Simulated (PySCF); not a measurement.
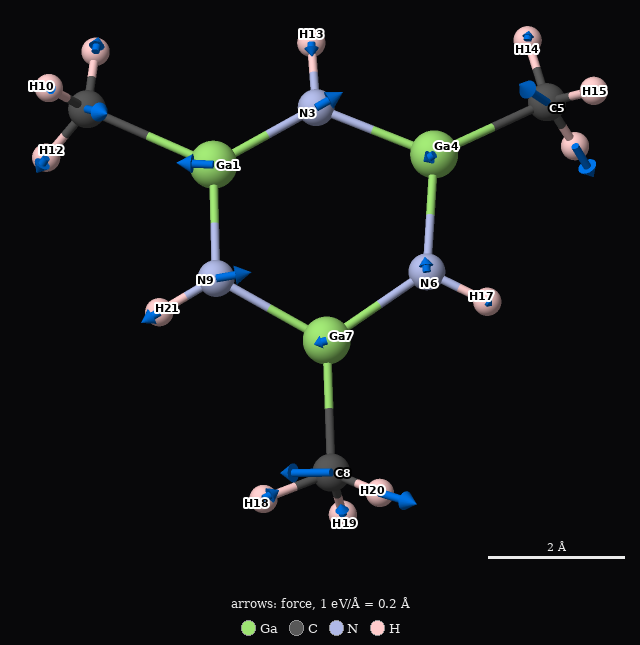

Starting geometry of C₃H₁₂Ga₃N₃ with the computed forces as blue arrows. The picture is a ball-and-stick view, seen at a tilt.

The start comes from GFN2-xTB. Its atoms were then displaced at random by about 0.03 Å.

The calculation used PySCF 2.14.0, density-fitted response routines, PBE0-D3(BJ)/def2-SVP geometry optimisation, gas phase. 

Q: What follows when this structure is relaxed?

A: It isn't relaxed: the largest force vector, on a C atom, is 4.70 eV/Å. The final displacements have little in common with the starting forces (cosine between the two patterns 0.16). The energy falls by 20.4 kcal/mol in 7 geometry steps. The largest moves after the best rigid fit, 0.30 Å, are those of H atoms. By element the largest moves are H 0.30 Å, N 0.29 Å, Ga 0.26 Å, C 0.16 Å. Some distances before and after: C–Ga 2.121 → 1.964 Å, C–H 1.014 → 1.101 Å, Ga–N 1.897 → 1.836 Å, Ga–N 1.786 → 1.837 Å. Among the angles between lasting bonds that change: N–Ga–N 120.1° → 113.3°, Ga–N–Ga 120.5° → 126.7°, Ga–C–H 116.2° → 111.0°.

Timing: the PBE0-D3(BJ)/def2-SVP geometry optimisation behind this (21 atoms in its input) took 1.9 min of wall time on 2 threads of AMD EPYC 9R45, with a peak memory of 1.8 GiB. The host was shared with other jobs.
